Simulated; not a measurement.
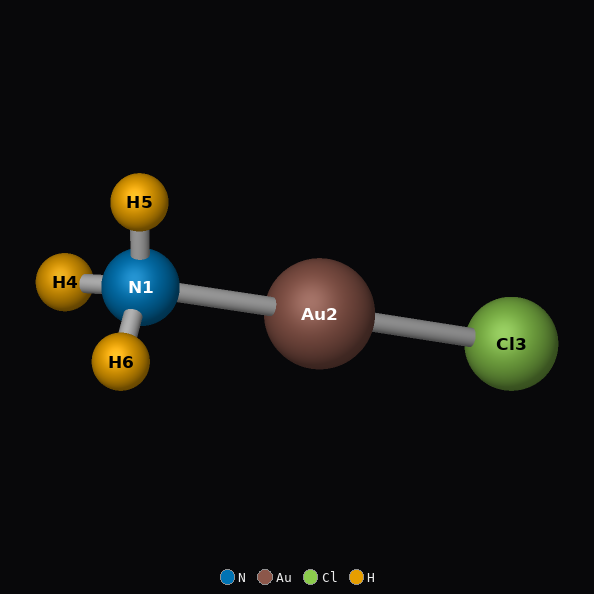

The atoms are numbered. The species is neutral and a spin singlet. Computed geometry: PBE-D4/def2-SVP optimisation. No frequency run is at hand to confirm it as a minimum.

### How are the neighbours of atom 1 arranged?

N1 has 4 neighbours (Au2 at 2.11, H4 at 1.03, H5 at 1.03, H6 at 1.03 Å); the arrangement is tetrahedral.

### Describe the coordination of atom 2.

Au2 has 2 neighbours (N1 at 2.11, Cl3 at 2.26 Å); the arrangement is linear.

Timing: the calculation behind this (6 atoms in its input) took 14 s of wall time on 4 threads (processor not recorded). The program was a development build.
